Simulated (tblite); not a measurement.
Frequency calculation, with input and output: C6H6BS2

System: C6H6BS2, multiplicity 2.
Method: GFN2-xTB harmonic vibrations, gas phase (tblite 0.8.0).

It belongs to a series of runs on one base structure; here: H removed from sp C.

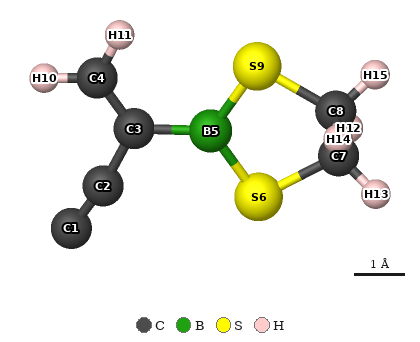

Fig. 1: The structure (ball-and-stick view, seen at a tilt; atoms are numbered from 1 in the order of the input). Bond lengths as drawn: B–C 1.56 Å, B–S 1.79 to 1.80 Å, C–C 1.20 to 1.51 Å, C–H 1.08 to 1.09 Å and C–S 1.84 Å.

The input:
```
{"job": {"kind": "ir", "xc": "GFN2-xTB", "basis": "xTB"}, "charge": 0, "multiplicity": 2}
C      3.281735     2.179056     0.051955
C      2.585232     1.207272    -0.065673
C      1.879462    -0.003939    -0.363804
C      2.554641    -1.082516    -0.777838
B      0.337248     0.052097    -0.168644
S     -0.543863     1.543158     0.272259
C     -2.222963     0.834399     0.018637
C     -2.206835    -0.644461     0.329101
S     -0.689457    -1.409214    -0.367148
H      3.622655    -1.069925    -0.919585
H      2.041578    -2.007507    -0.986863
H     -2.489125     1.021102    -1.022747
H     -2.909077     1.373517     0.669803
H     -2.184171    -0.826443     1.404780
H     -3.061474    -1.158608    -0.107455
```

The first line tells a small driver script what to run in tblite; the rest is the geometry in Å.

Machine: 1 CPU thread, shared host.

Launch command:
```bash
OMP_NUM_THREADS=1 python <driver script> task.json out
```

Log:
```
mode    cm-1     km/mol
  1      26.7      0.69
  2      83.0      1.68
  3      86.2      1.93
  4     117.2      6.81
  5     169.1      2.45
  6     176.3      0.60
  7     262.2      7.90
  8     266.5      5.44
  9     315.9      0.99
 10     400.4      4.05
 11     437.6      0.48
 12     512.8      6.94
 13     520.8     31.16
 14     594.9      7.95
 15     670.5      5.05
 16     690.2      0.96
 17     827.9     31.94
 18     848.9     55.31
 19     882.1      9.16
 20     892.3     25.29
 21     938.7      1.60
 22     987.1     24.80
 23    1040.7      0.21
 24    1078.3      0.55
 25    1134.6      1.35
 26    1182.8     27.30
 27    1227.8      1.78
 28    1255.1      9.46
 29    1379.0      5.49
 30    1434.9      3.42
 31    1449.0      2.28
 32    1591.2      7.30
 33    2207.1    197.02
 34    2972.3      0.67
 35    2983.6     14.43
 36    3008.4      3.73
 37    3009.4      7.04
 38    3089.2      1.63
 39    3120.1     12.76
```

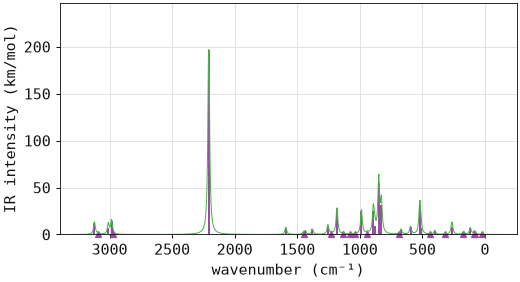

Fig. 2: Harmonic infrared spectrum, unscaled: sticks (degenerate modes added up, dark ones marked on the axis) with a Lorentzian envelope of 16 cm⁻¹ full width, scaled to the tallest stick. 39 modes from 27 to 3120 cm⁻¹, none imaginary. The strongest line is at 2207 cm⁻¹ (197 km/mol).

Key numbers:

```tsv
quantity	value
outcome	converged
total energy	−638.1629 eV
zero-point energy	62.7160 kcal/mol
wall time	2 s
peak memory	0.18 GiB
```

Hardware: one thread of Intel Xeon Platinum 8259CL. The machine was shared with other jobs.
